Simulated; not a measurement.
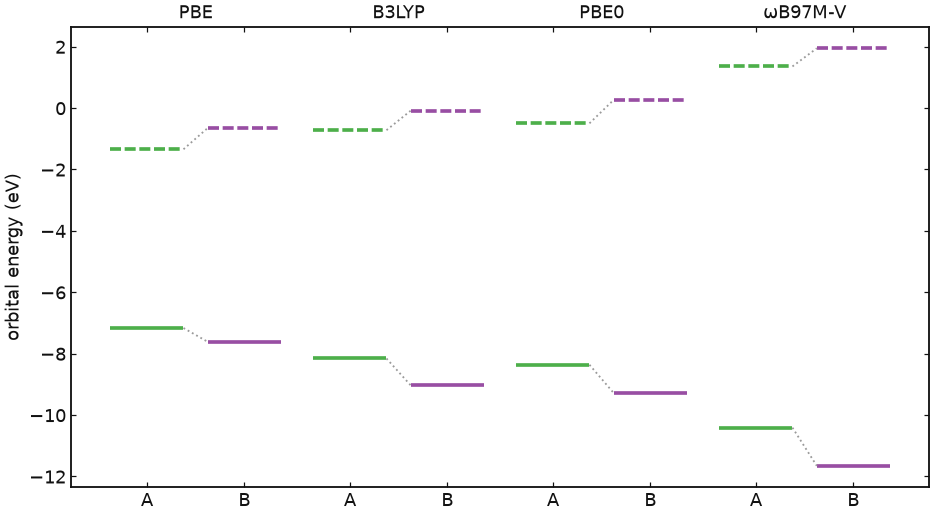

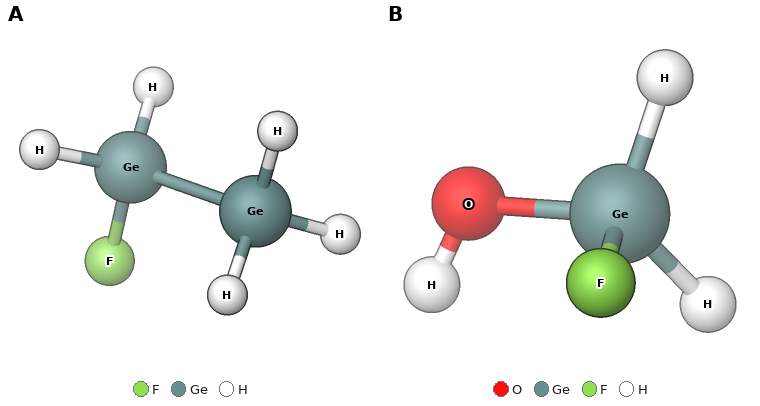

One change: A, Ge₂H₅F (SMILES [F][GeH2][GeH3]), becomes B, GeH₃OF (SMILES [OH][GeH2][F]). GeH₃ on Ge is replaced by OH. HOMO (solid) and LUMO (dashed) computed in def2-TZVPP at PBE0-D4/def2-TZVP geometries, both minima by their frequencies, gas phase. Empty levels above zero depend strongly on the basis.

Q: What does the change do to HOMO and LUMO?

A: PBE: the HOMO falls by 0.45 eV, the LUMO rises by 0.70 eV, and the separation goes from 5.82 to 6.97 eV. B3LYP: the HOMO falls by 0.88 eV, the LUMO rises by 0.64 eV, and the separation goes from 7.44 to 8.96 eV. PBE0: the HOMO falls by 0.92 eV, the LUMO rises by 0.77 eV, and the separation goes from 7.87 to 9.56 eV. ωB97M-V: the HOMO falls by 1.25 eV, the LUMO rises by 0.59 eV, and the separation goes from 11.77 to 13.60 eV.

Q: Do the functionals agree on the effect?

A: They agree on the direction for both levels; the HOMO shift lies between −1.25 and −0.45 eV and the LUMO shift between 0.59 and 0.77 eV, while the separations themselves differ by up to 6.6 eV between functionals.
